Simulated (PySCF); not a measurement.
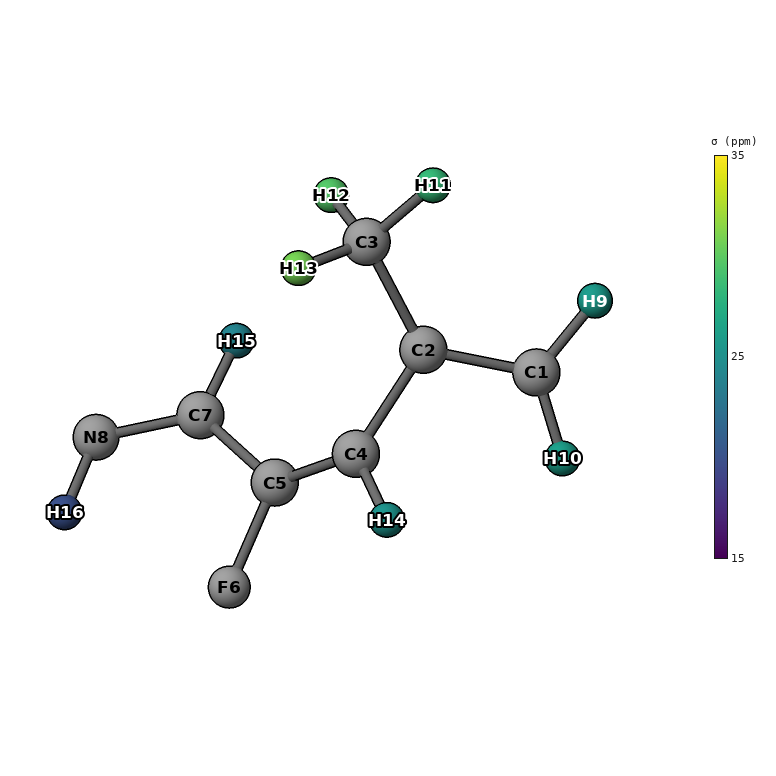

Atoms are coloured by their isotropic NMR shieldings (H only, the others grey). Geometry: a frame of a GFN2-xTB molecular-dynamics simulation, not a minimum. Method: GIAO PBE0/pcSseg-1 NMR shielding, non-relativistic, gas phase (PySCF 2.14.0).

### Which H atom is the most shielded (lowest chemical shift)?

H13 (30.80 ppm).

### Which H atom is the least shielded (highest chemical shift)?

H16 (19.96 ppm).

### How wide is the range of H shifts?

10.84 ppm.

List the isotropic NMR shieldings of the H atoms.

```tsv
atom	σ (ppm)
H9	25.83
H10	26.09
H11	28.39
H12	29.64
H13	30.80
H14	25.31
H15	23.94
H16	19.96
```

The PBE0/pcSseg-1 NMR shielding run behind this (16 atoms in its input) took 18 s of wall time on one thread of AMD EPYC 7B13, with a peak memory of 0.79 GiB. The host was shared with other jobs, which can slow a run.
